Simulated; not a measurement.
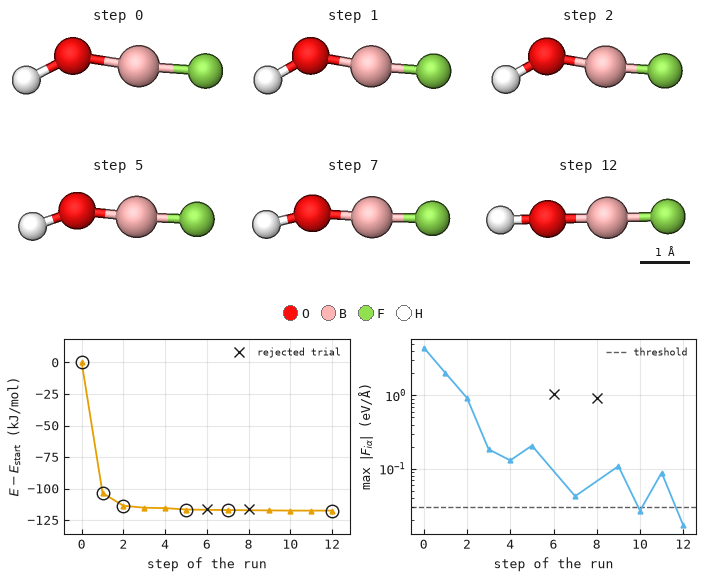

Frames of a relaxation of BHOF (charge +1), marked on the history of the run. A ball-and-stick model, seen at a tilt.

The calculation used RKS PBE-D4/def2-SVP. Set-up: force threshold 0.03 eV/Å; at most 250 steps.

> Describe the path.

The atom that moves furthest after the best rigid fit is the O atom (0.30 Å). By element the largest moves are O 0.30 Å, H 0.23 Å, F 0.19 Å, B 0.04 Å. Some distances before and after: B–O 1.386 → 1.235 Å, B–F 1.386 → 1.252 Å, H–O 1.086 → 0.978 Å. Bond angles that change, for instance: B–O–H 142.7° → 179.7°, O–B–F 175.2° → 179.9°. Over 10 accepted moves (12 points after the start) the energy falls by 117.5 kJ/mol. The largest force component goes from 4.5 to 0.017 eV/Å. The line search rejected the trial steps at points 6, 8 of the run, counted from 0. The forces were under the threshold at step 10 (counted from 0), but the run went on from there. From step 0 to 1: the F atom moves most (0.14 Å), energy −103.6 kJ/mol. From step 1 to 2: the F atom moves most (0.08 Å), energy −10.1 kJ/mol. From step 2 to 5: the H atom moves most (0.10 Å), energy −2.97 kJ/mol. From step 5 to 7: the O atom moves most (0.06 Å), energy −0.45 kJ/mol. From step 7 to 12: the O atom moves most (0.12 Å), energy −0.42 kJ/mol.

| step | E − E(0), kJ/mol | largest force component, eV/Å | note |
| --- | --- | --- | --- |
| 0 | 0.00 | 4.4761 |  |
| 1 | -103.55 | 2.0237 |  |
| 2 | -113.64 | 0.9238 |  |
| 3 | -115.20 | 0.1842 |  |
| 4 | -115.52 | 0.1302 |  |
| 5 | -116.62 | 0.2069 |  |
| 6 | -115.88 | 1.0520 | rejected |
| 7 | -117.07 | 0.0423 |  |
| 8 | -116.11 | 0.9088 | rejected |
| 9 | -117.32 | 0.1086 |  |
| 10 | -117.47 | 0.0268 |  |
| 11 | -117.48 | 0.0885 |  |
| 12 | -117.49 | 0.0169 |  |

Cost: the run behind this (4 atoms in its input) needed 3 s of wall time on 2 threads of Intel Xeon 6975P-C. The command was `dft run in.yaml --threads 2 --pin off --events-out ev --progress --plain --max-ram 4352MiB`. The host was shared, so the time is rough. The program was a development build.
